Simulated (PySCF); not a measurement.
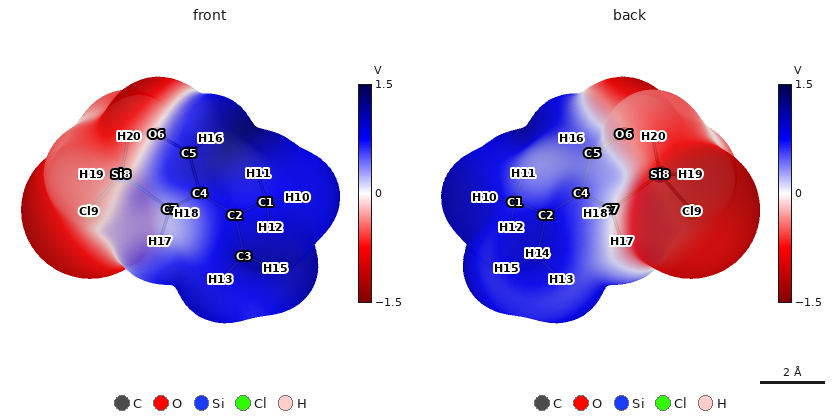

C6H11ClOSi (SMILES CC(C)=C(C=O)C[SiH2]Cl). The molecular electrostatic potential painted on the density surface at 0.001 e/bohr³, seen from the front and from behind; red is negative and blue positive.

Geometry: GFN2-xTB.

Level of theory: PBE0/pcSseg-1, SCF density, gas phase, non-relativistic in PySCF 2.14.0.

Input file:

```
{"job": {"kind": "nmr", "xc": "PBE0", "basis": "pcSseg-1"}, "charge": 0, "multiplicity": 1}
C     -2.361737    -0.686518     0.817599
C     -1.260508     0.046518     0.127489
C     -1.703298     1.251587    -0.636720
C      0.053889    -0.286072     0.152755
C      0.574868    -1.437061     0.836869
O      1.764460    -1.705511     0.862388
C      1.094480     0.529529    -0.548823
Si     2.886112    -0.087745    -0.273653
Cl     3.905628     1.395476    -1.315329
H     -3.047405    -1.088679     0.070932
H     -2.019723    -1.499363     1.447905
H     -2.927528     0.013007     1.433057
H     -1.296623     2.155338    -0.181731
H     -1.327184     1.218397    -1.658504
H     -2.786429     1.330571    -0.659214
H     -0.126162    -2.107741     1.350230
H      1.017935     1.571749    -0.229275
H      0.885183     0.538478    -1.622146
H      3.407896     0.121935     1.070660
H      3.260998    -1.263218    -1.047525
```

Launched as:

```sh
OMP_NUM_THREADS=1 python probes_run.py task.json out
```

### Describe the electrostatic potential map.

The most negative region (about −1.2 V, or −28 kcal/mol for a unit charge) lies over Cl9, the most positive (about +1.3 V, or +30 kcal/mol for a unit charge) over H11 and H16.

The PBE0/pcSseg-1 NMR shielding run behind this (20 atoms in its input) took 1.8 min of wall time on one thread of Arm Neoverse N1, with a peak memory of 1.1 GiB. The host was shared, so the time is rough.
